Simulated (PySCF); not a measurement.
**C5H7NOSi: density, localisation and related maps**

The calculation's input:

```
{"job": {"kind": "nmr", "xc": "PBE0", "basis": "pcSseg-1"}, "charge": 0, "multiplicity": 1}
N      3.459668     1.238382     0.420968
C      2.384880     0.890499     0.218559
C      1.071332     0.454656    -0.043658
C      0.013357     1.178358     0.351894
C     -1.382567     0.768388     0.077367
Si    -1.482379    -1.120607     0.391004
O     -0.107250    -1.666718    -0.275324
C      0.941176    -0.866078    -0.757397
H      0.182087     2.084700     0.918944
H     -1.601108     0.932043    -0.981109
H     -2.083145     1.370017     0.649818
H     -1.463753    -1.390875     1.825845
H     -2.580151    -1.735593    -0.343046
H      1.866787    -1.441308    -0.645946
H      0.776653    -0.687873    -1.829830
```

Run with:

```sh
OMP_NUM_THREADS=1 python probes_run.py task.json out
```

Geometry: GFN2-xTB.

These are results of PBE0/pcSseg-1, SCF density, gas phase, non-relativistic in PySCF, not measurements.

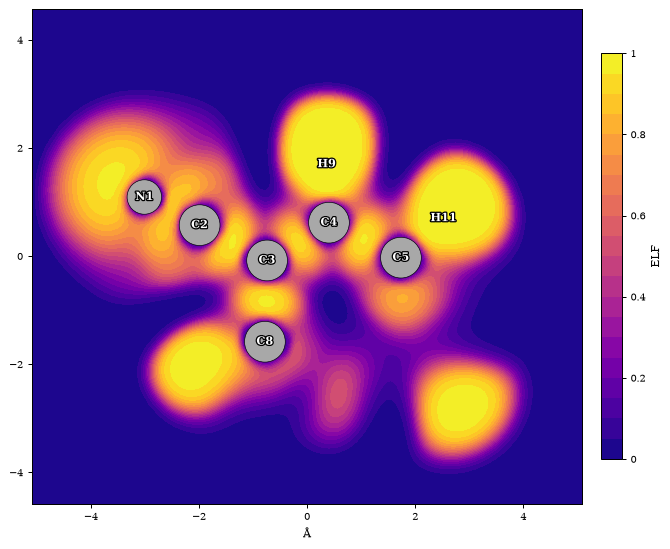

Figure 1. Electron localisation function on the plane of atoms C5, C4 and H9. Grey discs cover the atomic cores.

**Describe what can be read from this map.**

- The plane passes through N, C and H nuclei.
- C–N (1.15 Å): the ELF peaks at about 0.90 between the atoms (a short, multiple covalent bond).
- C–C (1.34 Å): the ELF peaks at about 0.95 between the atoms: a short, multiple covalent bond.
- C–H (1.08 Å): the ELF climbs to about 1 towards the hydrogen, as it does in any bond to H: a covalent bond by its length.
- C–C (1.41 Å): the ELF peaks at about 0.95 between the atoms; a covalent bond.
- The ELF also peaks beside N1, away from the bonds: lone-pair regions.

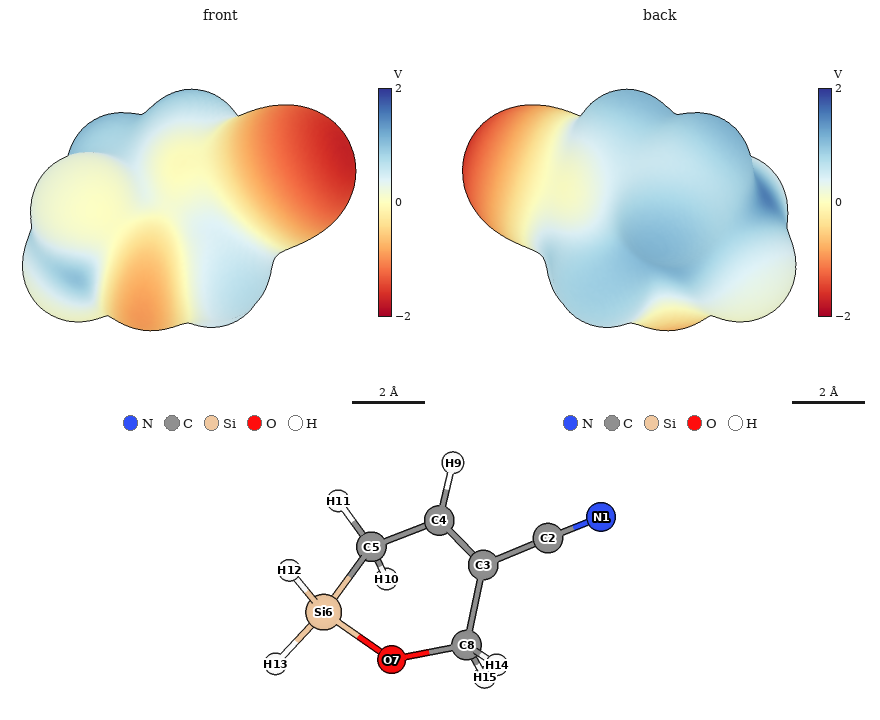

Figure 2. The molecular electrostatic potential painted on the density surface at 0.001 e/bohr³, seen from the front and from behind; red is negative and blue positive. The bare structure is drawn below in the same view.

**Which sites attract a positive test charge, and which a negative one?**

A positive charge is drawn to the negative regions and a negative charge to the positive ones. The most negative region (about −1.7 V) lies over N1, the most positive (about +1.4 V) over Si6. N1 is a likely acceptor of a hydrogen bond.

Run time: the PBE0/pcSseg-1 NMR shielding run behind this (15 atoms in its input) took 95 s (wall time) on one thread of Intel Xeon at 2.5 GHz, with a peak memory of 0.8 GiB. The host was shared with other jobs, which can slow a run.
